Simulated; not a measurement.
# BiSb3O: one candidate of a structure search, part 2 of 3

The task: take a trial cell of BiSb3O to zero force and stress.

DFT PBE, scalar-relativistic, plane waves, PAW. The steps go on from the part before.

## 3. Rough relaxation on the coarse mesh

File input.yaml:

```yaml
crystal:
  lattice:
    - [4.72610627, 0.0, 0.0]
    - [0.0, 4.72610627, 0.0]
    - [0.0, 0.0, 4.72610627]
  atoms:
    - { symbol: Sb, position: [0.5, 0.5, 0.0] }
    - { symbol: Sb, position: [0.0, 0.5, 0.5] }
    - { symbol: Sb, position: [0.5, 0.0, 0.5] }
    - { symbol: Bi, position: [0.5, 0.5, 0.5] }
    - { symbol: O, position: [0.0, 0.0, 0.0] }
basis:
  ecutwfc: 420
kpoints:
  mp_grid: { grid: [4, 4, 4] }
hamiltonian:
  xc: pbe
scf:
  occupations: { method: gaussian, width: 0.1 }
  lower_state_search: "off"
output:
  forces: true
  stress: true
  eigenvalues: true
relax:
  adjacent_minimum: "off"
  f_tol: 0.04
  max_steps: 70
  cell: { stress_tol: 0.4 }
```

Command:

```sh
$ dft run input.yaml --threads 1 --pin off --max-ram 2560MiB --backend cpu --events-out ev --progress --plain --runs-dir out
```

What it wrote:

```text
Warning: RAYON_NUM_THREADS=1 ignored (pool sized by the plan → 1); use --threads N
Engine: dft, x86_64-unknown-linux-gnu
Pseudopotentials: kind: paw
Pseudopotential: Sb, paw, valence charge 15, recommended cutoff 420 eV (normal), Sb.paw
Pseudopotential: Bi, paw, valence charge 15, recommended cutoff 420 eV (normal), Bi.paw
Pseudopotential: O, paw, valence charge 6, recommended cutoff 420 eV (normal), O.paw
Functional definition: PBE
  parameter kappa = 0.804
  parameter beta = 0.06672455060314922
  exchange = pbe_x(kappa = kappa, mu = beta*pi^2/3)
  correlation = pbe_c(beta = beta)
Crystal: 5 atoms, lattice volume = 105.563 Å³
Basis set: ecut = 420 eV, 2103 PW (Γ), exchange–correlation on 64×64×64 points (8 copies of the dense FFT grid, shifted against one another)
Bands: 40, of which v1, the nominal top of the filled ones, is band 33 counted from 1 (32 counted from 0)
Symmetry: 48 space group operations
Space group: Pm-3m (ITA 221), of the structure as read, at distance tolerance 4.7e-5 Å
k-points: 10 of 64
Non-local potential: Sb, projectors of the file, l = 0: 2, l = 1: 2, l = 2: 2, l = 3: 2
Non-local potential: Bi, projectors of the file, l = 0: 2, l = 1: 2, l = 2: 2, l = 3: 2
Non-local potential: O, projectors of the file, l = 0: 2, l = 1: 2, l = 2: 1
PAW form: soft (Blöchl's): semilocal exchange-correlation on the pseudo side does not see the compensation charge
PAW one-centre angular grid: Sb, 590 points (default); XC on 64 Gauss nodes
PAW one-centre angular grid: Bi, 590 points (default); XC on 64 Gauss nodes
PAW one-centre angular grid: O, 110 points (default); XC on 64 Gauss nodes
Initial density: superposition of atomic densities (neutral atoms: chi_scale 0, normalization atom), corrected by the library's trained network
Initial wavefunctions: pseudopotential atomic-orbital guess
Functional: x = pbe(κ = 0.804, μ = 0.2195149727645171), c = pbe(β = 0.06672455060314922)
SCF iter   1: F=—  HF=-32396.052132 eV  |F-HF|=—  |Δ(HF+E_count)|=         —  Δρ=1.34e-2  dr2=3.74e-1  ethr=1.77e-3  ⟨swp⟩=11.4  Hψ=2000  notcnv=0
preconditioner: auto → Kerker (q_TF=auto, 2.523 Å⁻¹)  [metal: Δε(μ)=0.030 eV  Ē_g=9.617 eV  σ=0.100 eV  W_gap=0.17  n_scr=26 (ndim 8)  ℏωp=18.4 eV  f_vac=0.000  D(μ)=3.69/eV (n_scr^D=26)]
SCF iter   2: F=—  HF=-32396.027332 eV  |F-HF|=—  |Δ(HF+E_count)|=   2.48e-2  Δρ=7.04e-3  dr2=1.24e-1  ethr=5.67e-4  ⟨swp⟩=1.8  Hψ=491  notcnv=0  defer=1
SCF iter   3: F=—  HF=-32396.012864 eV  |F-HF|=—  |Δ(HF+E_count)|=   1.45e-2  Δρ=1.01e-3  dr2=4.80e-3  ethr=1.88e-4  ⟨swp⟩=1.6  Hψ=394  notcnv=0  defer=1
SCF iter   4: F=—  HF=-32396.012157 eV  |F-HF|=—  |Δ(HF+E_count)|=   7.08e-4  Δρ=3.55e-4  dr2=2.21e-4  ethr=7.27e-6  ⟨swp⟩=2.0  Hψ=491  notcnv=0  defer=1
SCF iter   5: F=—  HF=-32396.012138 eV  |F-HF|=—  |Δ(HF+E_count)|=   1.91e-5  Δρ=1.23e-4  dr2=3.01e-5  ethr=3.34e-7  ⟨swp⟩=2.1  Hψ=525  notcnv=0  defer=1
SCF iter   6: F=—  HF=-32396.012118 eV  |F-HF|=—  |Δ(HF+E_count)|=   1.98e-5  Δρ=2.11e-5  dr2=5.12e-7  ethr=4.56e-8  ⟨swp⟩=2.0  Hψ=502  notcnv=0  defer=1
SCF iter   7: F=-32396.012118 eV  HF=-32396.012118 eV  |F-HF|=5.53e-8  |Δ(HF+E_count)|=   4.19e-7  Δρ=7.10e-6  dr2=5.94e-8  ethr=1.52e-10  ⟨swp⟩=11.1  Hψ=2018  notcnv=0
SCF 1 converged in 7 iterations: F = -32396.012118 eV  dr2 = 5.94e-8
relax step   1: F+E_penalty+E_count = -32396.01211822 eV  Δ(F+E_penalty+E_count) = +0.000e0 eV  max|allowed force component| = 7.539e-28 eV/Å  Δτ_max = 0.0000 Å  P = +72.517 GPa  Ω = 105.563 Å³  (7 SCF iters, dr2 threshold 1.00e-7 eV, accepted)
Crystal: 5 atoms, lattice volume = 121.766 Å³
Basis set: ecut = 420 eV, 2373 PW (Γ), exchange–correlation on 64×64×64 points (8 copies of the dense FFT grid, shifted against one another)
Initial density: handed on by an earlier stage of this run
Initial wavefunctions: those handed on with the density
iter 1 solved again at ethr=2.49e-3 eV; its pass at ethr=3.10e-3 eV (dr2=1.64e0 eV) is discarded
SCF iter   1: F=—  HF=-32401.594400 eV  |F-HF|=—  |Δ(HF+E_count)|=         —  Δρ=2.71e-2  dr2=1.62e0  ethr=2.49e-3  ⟨swp⟩=1.0  Hψ=2487  notcnv=0
preconditioner: auto → Kerker (q_TF=auto, 2.464 Å⁻¹)  [metal: Δε(μ)=0.093 eV  Ē_g=9.031 eV  σ=0.100 eV  W_gap=0.48  n_scr=26 (ndim 8)  ℏωp=17.2 eV  f_vac=0.001  D(μ)=5.17/eV (n_scr^D=32)]
SCF iter   2: F=—  HF=-32401.510366 eV  |F-HF|=—  |Δ(HF+E_count)|=   8.40e-2  Δρ=1.19e-2  dr2=3.74e-1  ethr=2.46e-3  ⟨swp⟩=1.1  Hψ=401  notcnv=0
SCF iter   3: F=—  HF=-32401.483300 eV  |F-HF|=—  |Δ(HF+E_count)|=   2.71e-2  Δρ=1.75e-3  dr2=6.62e-3  ethr=5.66e-4  ⟨swp⟩=1.1  Hψ=433  notcnv=0
SCF iter   4: F=—  HF=-32401.482050 eV  |F-HF|=—  |Δ(HF+E_count)|=   1.25e-3  Δρ=6.14e-4  dr2=1.57e-3  ethr=1.00e-5  ⟨swp⟩=2.0  Hψ=559  notcnv=0  defer=2
SCF iter   5: F=—  HF=-32401.481863 eV  |F-HF|=—  |Δ(HF+E_count)|=   1.87e-4  Δρ=2.31e-4  dr2=7.94e-5  ethr=2.38e-6  ⟨swp⟩=2.0  Hψ=457  notcnv=0  defer=2
SCF iter   6: F=—  HF=-32401.482205 eV  |F-HF|=—  |Δ(HF+E_count)|=   3.42e-4  Δρ=6.20e-5  dr2=5.37e-6  ethr=1.20e-7  ⟨swp⟩=2.0  Hψ=560  notcnv=0  defer=2
SCF iter   7: F=—  HF=-32401.482207 eV  |F-HF|=—  |Δ(HF+E_count)|=   1.24e-6  Δρ=1.80e-5  dr2=8.63e-7  ethr=7.58e-10  ⟨swp⟩=11.1  Hψ=1942  notcnv=0
SCF iter   8: F=-32401.482207 eV  HF=-32401.482207 eV  |F-HF|=1.01e-8  |Δ(HF+E_count)|=   2.80e-7  Δρ=5.17e-6  dr2=4.85e-8  ethr=7.58e-10  ⟨swp⟩=4.7  Hψ=1158  notcnv=0
SCF 2 converged in 8 iterations: F = -32401.482207 eV  dr2 = 4.85e-8
relax step   2: F+E_penalty+E_count = -32401.48220695 eV  Δ(F+E_penalty+E_count) = -5.470e0 eV  max|allowed force component| = 2.598e-29 eV/Å  Δτ_max = 0.0000 Å  P = +39.319 GPa  Ω = 121.766 Å³  energy of the carried Pulay correction = -1.806e-2 eV  (8 SCF iters, dr2 threshold 5.00e-7 eV, accepted)
Crystal: 5 atoms, lattice volume = 139.548 Å³
Basis set: ecut = 420 eV, 2777 PW (Γ), exchange–correlation on 64×64×64 points (8 copies of the dense FFT grid, shifted against one another)
iter 1 solved again at ethr=2.84e-3 eV; its pass at ethr=3.10e-3 eV (dr2=1.88e0 eV) is discarded
SCF iter   1: F=—  HF=-32404.699613 eV  |F-HF|=—  |Δ(HF+E_count)|=         —  Δρ=2.66e-2  dr2=1.85e0  ethr=2.84e-3  ⟨swp⟩=1.0  Hψ=2267  notcnv=0
preconditioner: auto → LDOS  [insulator: Δε(μ)=0.110 eV  Ē_g=8.437 eV  σ=0.100 eV  W_gap=0.55  n_scr=26 (ndim 8)  ℏωp=16.0 eV  f_vac=0.013  D(μ)=6.28/eV (n_scr^D=56)  ε∞_Penn≈4.6  β→1.0]
SCF iter   2: F=—  HF=-32404.600312 eV  |F-HF|=—  |Δ(HF+E_count)|=   9.93e-2  Δρ=7.49e-3  dr2=1.40e-1  ethr=2.80e-3  ⟨swp⟩=1.0  Hψ=400  notcnv=0
SCF iter   3: F=—  HF=-32404.599969 eV  |F-HF|=—  |Δ(HF+E_count)|=   3.43e-4  Δρ=4.42e-4  dr2=2.31e-4  ethr=2.12e-4  ⟨swp⟩=1.1  Hψ=473  notcnv=0
SCF iter   4: F=—  HF=-32404.600775 eV  |F-HF|=—  |Δ(HF+E_count)|=   8.06e-4  Δρ=2.81e-4  dr2=1.30e-4  ethr=3.50e-7  ⟨swp⟩=2.2  Hψ=723  notcnv=0
SCF iter   5: F=—  HF=-32404.600764 eV  |F-HF|=—  |Δ(HF+E_count)|=   1.12e-5  Δρ=6.30e-5  dr2=7.93e-6  ethr=1.97e-7  ⟨swp⟩=2.0  Hψ=697  notcnv=0
SCF iter   6: F=-32404.600764 eV  HF=-32404.600764 eV  |F-HF|=3.10e-7  |Δ(HF+E_count)|=   2.47e-7  Δρ=1.28e-5  dr2=4.95e-7  ethr=7.58e-10  ⟨swp⟩=10.3  Hψ=1935  notcnv=0
SCF 3 converged in 6 iterations: F = -32404.600764 eV  dr2 = 4.95e-7
relax step   3: F+E_penalty+E_count = -32404.60076410 eV  Δ(F+E_penalty+E_count) = -3.119e0 eV  max|allowed force component| = 1.742e-29 eV/Å  Δτ_max = 0.0000 Å  P = +19.089 GPa  Ω = 139.548 Å³  energy of the carried Pulay correction = -3.516e-2 eV  (6 SCF iters, dr2 threshold 5.00e-7 eV, accepted)
[... from here on, the SCF cycles and remarks between the steps are left out ...]
relax step   4: F+E_penalty+E_count = -32406.03432728 eV  Δ(F+E_penalty+E_count) = -1.434e0 eV  max|allowed force component| = 6.721e-29 eV/Å  Δτ_max = 0.0000 Å  P = +5.750 GPa  Ω = 158.982 Å³  energy of the carried Pulay correction = -5.127e-2 eV  (6 SCF iters, dr2 threshold 5.00e-7 eV, accepted)
relax step   5: F+E_penalty+E_count = -32406.21865504 eV  Δ(F+E_penalty+E_count) = -1.843e-1 eV  max|allowed force component| = 1.266e-28 eV/Å  Δτ_max = 0.0000 Å  P = +0.446 GPa  Ω = 169.117 Å³  energy of the carried Pulay correction = -5.880e-2 eV  (7 SCF iters, dr2 threshold 5.00e-7 eV, accepted)
relax step   6: F+E_penalty+E_count = -32406.21927854 eV  Δ(F+E_penalty+E_count) = -6.235e-4 eV  max|allowed force component| = 2.950e-29 eV/Å  Δτ_max = 0.0000 Å  P = +0.003 GPa  Ω = 170.027 Å³  energy of the carried Pulay correction = -5.945e-2 eV  (5 SCF iters, dr2 threshold 4.96e-7 eV, accepted)
relax step   7: F+E_penalty+E_count = -32406.86317747 eV  Δ(F+E_penalty+E_count) = -6.439e-1 eV  max|allowed force component| = 2.795e-29 eV/Å  Δτ_max = 0.0000 Å  P = +4.973 GPa  Ω = 170.027 Å³  stress off target by 4.97e0 GPa  SCF on the basis re-selected at this cell (its energy is not comparable with the rows above)  (8 SCF iters)
relax step   8: F+E_penalty+E_count = -32407.09539856 eV  Δ(F+E_penalty+E_count) = -2.322e-1 eV  max|allowed force component| = 3.485e-29 eV/Å  Δτ_max = 0.0000 Å  P = +2.495 GPa  Ω = 180.530 Å³  energy of the carried Pulay correction = -7.841e-3 eV  (7 SCF iters, dr2 threshold 5.00e-7 eV, accepted)
relax step   9: F+E_penalty+E_count = -32407.18911340 eV  Δ(F+E_penalty+E_count) = -9.371e-2 eV  max|allowed force component| = 1.348e-28 eV/Å  Δτ_max = 0.0000 Å  P = +0.481 GPa  Ω = 192.497 Å³  energy of the carried Pulay correction = -2.139e-2 eV  (7 SCF iters, dr2 threshold 5.00e-7 eV, accepted)
relax step  10: F+E_penalty+E_count = -32407.18995454 eV  Δ(F+E_penalty+E_count) = -8.411e-4 eV  max|allowed force component| = 3.645e-29 eV/Å  Δτ_max = 0.0000 Å  P = +0.032 GPa  Ω = 195.590 Å³  energy of the carried Pulay correction = -2.544e-2 eV  (6 SCF iters, dr2 threshold 5.00e-7 eV, accepted)
iter 1 solved again at ethr=1.52e-5 eV; its pass at ethr=3.10e-3 eV (dr2=1.00e-2 eV) is discarded
SCF iter   1: F=—  HF=-32407.206972 eV  |F-HF|=—  |Δ(HF+E_count)|=         —  Δρ=1.34e-3  dr2=4.26e-3  ethr=1.52e-5  ⟨swp⟩=2.2  Hψ=2599  notcnv=0
preconditioner: auto → LDOS  [metal: Δε(μ)=0.011 eV  Ē_g=6.152 eV  σ=0.100 eV  W_gap=0.06  n_scr=32 (ndim 8)  ℏωp=13.0 eV  f_vac=0.075  D(μ)=18.20/eV (n_scr^D=250)  β→1.0]
SCF iter   2: F=—  HF=-32407.215302 eV  |F-HF|=—  |Δ(HF+E_count)|=   8.33e-3  Δρ=7.52e-4  dr2=1.79e-3  ethr=6.45e-6  ⟨swp⟩=1.9  Hψ=423  notcnv=0
SCF iter   3: F=—  HF=-32407.215264 eV  |F-HF|=—  |Δ(HF+E_count)|=   3.83e-5  Δρ=2.50e-4  dr2=2.08e-4  ethr=2.71e-6  ⟨swp⟩=1.0  Hψ=400  notcnv=0
SCF iter   4: F=—  HF=-32407.215274 eV  |F-HF|=—  |Δ(HF+E_count)|=   1.05e-5  Δρ=3.70e-5  dr2=5.34e-6  ethr=3.15e-7  ⟨swp⟩=1.0  Hψ=400  notcnv=0
SCF iter   5: F=—  HF=-32407.215206 eV  |F-HF|=—  |Δ(HF+E_count)|=   6.86e-5  Δρ=3.83e-6  dr2=2.85e-8  ethr=8.09e-9  ⟨swp⟩=1.0  Hψ=400  notcnv=0
SCF iter   6: F=—  HF=-32407.215206 eV  |F-HF|=—  |Δ(HF+E_count)|=   1.53e-8  Δρ=1.02e-6  dr2=4.76e-9  ethr=4.85e-12  ⟨swp⟩=8.3  Hψ=1877  notcnv=0
SCF iter   7: F=—  HF=-32407.215206 eV  |F-HF|=—  |Δ(HF+E_count)|=   1.77e-9  Δρ=1.05e-6  dr2=4.10e-9  ethr=4.85e-12  ⟨swp⟩=4.0  Hψ=1205  notcnv=0
SCF iter   8: F=-32407.215206 eV  HF=-32407.215206 eV  |F-HF|=7.28e-12  |Δ(HF+E_count)|=  3.64e-11  Δρ=1.31e-7  dr2=5.76e-11  ethr=4.85e-12  ⟨swp⟩=3.0  Hψ=1290  notcnv=0
SCF 11 converged in 8 iterations: F = -32407.215206 eV  dr2 = 5.76e-11
relax step  11: F+E_penalty+E_count = -32407.21520572 eV  Δ(F+E_penalty+E_count) = -2.525e-2 eV  max|allowed force component| = 2.677e-29 eV/Å  Δτ_max = 0.0000 Å  P = +0.072 GPa  Ω = 195.590 Å³  stress off target by 7.16e-2 GPa  SCF on the basis re-selected at this cell (its energy is not comparable with the rows above)  (8 SCF iters)
basis re-selected at this cell: Δ(F+E_penalty+E_count) = -2.525e-2 eV, ΔP = +0.040 GPa vs the last step (what re-selecting the basis moved, of the pressure what is left beyond the Pulay correction that the steps carried, after the strain that the cell walked since its last selection, with what the two solves' SCF thresholds leave and, on support functions, any second-order correction that the steps lacked; it is no measure of the basis error at this ecutwfc). This SCF's stress stands 7.16e-2 GPa from its target on what of the cell is left free (relax.cell.stress_tol is 4.00e-1 GPa) and its largest allowed force component is 2.68e-29 eV/Å (relax.f_tol is 4.00e-2 eV/Å): within both
SCF converged after 8 iterations
Free energy (F): -32407.215206 eV
Harris-Foulkes:  -32407.215206 eV  (|F-HF|=7.28e-12)
Internal energy: -32407.123435 eV  (E = F + TS)
E sigma→0 (E₀):  -32407.169320 eV
Entropy (-TS):   -0.091771 eV (-18.354 meV/atom)
Fermi energy:    4.502428 eV
--- Per-component energies (eV) ---
  E_band       = -945.274278
  E_kinetic    = 1084.226941
  E_local      = -8611.742592  (includes V_loc(G=0)·N_el)
  E_nonlocal   = 1693.394005
  E_hartree    = 3600.830040
  E_xc         = -631.770093
  E_vxc        = -515.205754  (∫ρ·V_xc dr)
  E_paw        = -24542.843966  (= ΣΔE_a)
  E_vpaw       = -1797.608701  (= ΣTr[D̂ρ^β])
  E_aug_tail   = 0.001788  (compensation charges beyond the density's cutoff)
  E_ewald      = -4999.219558
  E_smearing   = -0.091771  (= −TS)
  E_closure    = -0.000000  (closes the sum)
  Σ components = -32407.215206   (vs F -32407.215206, Δ=0.00e0)
--- Forces (eV/Å), atoms counted from 1 ---
  atom   1  Sb    -0.00000000    -0.00000000    -0.00000000
  atom   2  Sb    -0.00000000    -0.00000000    -0.00000000
  atom   3  Sb     0.00000000    -0.00000000    -0.00000000
  atom   4  Bi    -0.00000000     0.00000000     0.00000000
  atom   5  O     -0.00000000     0.00000000    -0.00000000
  max |Σ_I F_I| component: 3.44e-29 eV/Å
--- Stress (GPa, compression-positive) ---
        0.071635       0.000000      -0.000000
        0.000000       0.071635      -0.000000
       -0.000000      -0.000000       0.071635
  P = ⅓ Tr σ = 0.0716 GPa (0.716 kbar)
--- Band table (eV; the first three rows and the last of 10) ---
  k-point 0: bands = ["-24.7993", "-24.7960", "-24.7960", "-24.7402", "-24.7402", "-24.7402", "-24.7271", "-24.7271", "-24.7271", "-24.6536", "-24.6536", "-24.6502", "-24.6502", "-24.6502", "-24.6485", "-19.0552", "-19.0552", "-18.9824", "-18.9824", "-18.9824", "-10.4102", "-8.4776", "-3.7682", "-3.7682", "-2.2668", "-0.3721", "-0.3721", "-0.3721", "3.9730", "3.9730", "3.9730", "4.6645", "4.6645", "4.6645", "5.1398", "5.1398", "5.1398", "9.0995", "9.0995", "9.0995"]
  k-point 1: bands = ["-24.7984", "-24.7960", "-24.7926", "-24.7402", "-24.7381", "-24.7381", "-24.7288", "-24.7288", "-24.7271", "-24.6536", "-24.6529", "-24.6502", "-24.6502", "-24.6502", "-24.6491", "-19.0611", "-19.0552", "-18.9834", "-18.9834", "-18.9824", "-10.4091", "-8.3802", "-4.3320", "-3.7598", "-2.6600", "-0.2941", "-0.2941", "1.3336", "3.8677", "3.8677", "4.0927", "4.4746", "4.5175", "4.5175", "4.7796", "4.9616", "4.9616", "8.9048", "9.2026", "10.0724"]
  k-point 2: bands = ["-24.7982", "-24.7960", "-24.7886", "-24.7402", "-24.7337", "-24.7337", "-24.7330", "-24.7330", "-24.7271", "-24.6536", "-24.6519", "-24.6502", "-24.6502", "-24.6502", "-24.6501", "-19.0671", "-19.0552", "-18.9845", "-18.9845", "-18.9824", "-10.4080", "-8.2679", "-4.8447", "-3.7513", "-2.7604", "-0.2096", "-0.2096", "3.2707", "3.6534", "3.6534", "4.1719", "4.3059", "4.5719", "4.5719", "4.7530", "4.7530", "4.9924", "5.9476", "9.3248", "10.4322"]
  k-point 9: bands = ["-24.7888", "-24.7888", "-24.7888", "-24.7339", "-24.7339", "-24.7339", "-24.7321", "-24.7321", "-24.7321", "-24.6519", "-24.6517", "-24.6517", "-24.6517", "-24.6494", "-24.6494", "-19.0731", "-19.0731", "-18.9867", "-18.9867", "-18.9867", "-10.4062", "-7.7474", "-4.7776", "-4.7776", "-4.7776", "2.4139", "2.4139", "2.4139", "4.5178", "4.5178", "4.5178", "4.5237", "4.5237", "5.0059", "5.0059", "5.0059", "5.9068", "6.0368", "6.0368", "6.0368"]
--- Relaxed structure (9 steps of the walk, 9 accepted, 2 SCFs on fresh bases) ---
  F+E_penalty+E_count = -32407.21520572 eV   max|allowed force component| = 2.677e-29 eV/Å   (the final SCF, on the basis selected at the relaxed cell)
  cell:  # Å, volume = 195.5898 Å³
    - [5.804730999637501, 7.188132282020277e-33, -1.2839532962581576e-33]
    - [5.115751414778586e-34, 5.804730999637501, -1.925929944387236e-34]
    - [-3.3382785702712086e-33, -1.2839532962581572e-34, 5.804730999637501]
  atoms:
    - { symbol: Sb, position: [0.5, 0.5, 5.229696401404397e-35] }
    - { symbol: Sb, position: [4.210924375066776e-34, 0.5, 0.5] }
    - { symbol: Sb, position: [0.5, -1.8337896465629076e-35, 0.5] }
    - { symbol: Bi, position: [0.5, 0.5, 0.5] }
    - { symbol: O, position: [2.5808891331163956e-34, 9.033111965811246e-35, 1.3583627015649674e-36] }
```

Wall time 44 s (1 thread of Intel Xeon Platinum 8259CL at 2.50GHz (Skylake/Cascade Lake), shared host); peak memory 0.51 GiB.

The steps of the relaxation:

```csv
step,E - E(step 1) (eV/cell),largest force component (eV/Å),pressure (GPa),volume (Å³)
1,0.0000,0.0000,72.52,105.56
2,-5.4701,0.0000,39.32,121.77
3,-8.5886,0.0000,19.09,139.55
4,-10.0222,0.0000,5.75,158.98
5,-10.2065,0.0000,0.45,169.12
6,-10.2072,0.0000,0.00,170.03
7,-10.8511,0.0000,4.97,170.03
8,-11.0833,0.0000,2.50,180.53
9,-11.1770,0.0000,0.48,192.50
10,-11.1778,0.0000,0.03,195.59
11,-11.2031,0.0000,0.07,195.59
```

Step 1 is the start. Steps 7, 11 each repeat the geometry before them on a plane-wave basis chosen anew, so the energy can jump there without any move.

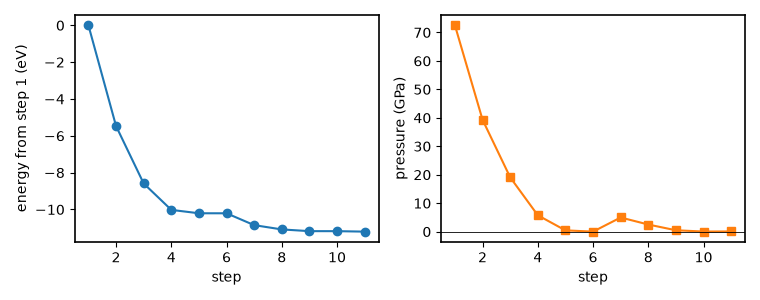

Energy and pressure along the relaxation.

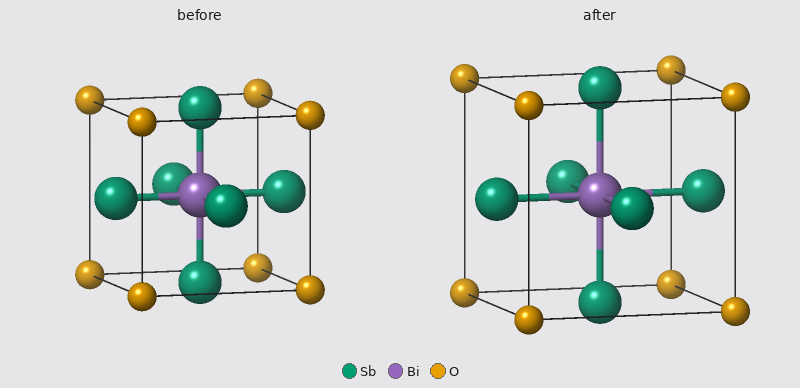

Before and after, at one scale.

|  | before | after | change |
| --- | --- | --- | --- |
| a (Å) | 4.726 | 5.805 | +22.8 % |
| b (Å) | 4.726 | 5.805 | +22.8 % |
| c (Å) | 4.726 | 5.805 | +22.8 % |
| volume (Å³/atom) | 21.11 | 39.12 | +85.3 % |
| shortest distance (Å) | 2.363 | 2.902 | +22.8 % |
| space group (0.01 Å) | Pm-3m | Pm-3m | same |

Forces and stress were held to the start's 48 operations: a distortion of lower symmetry was not tested.

[end of part 2 of 3]
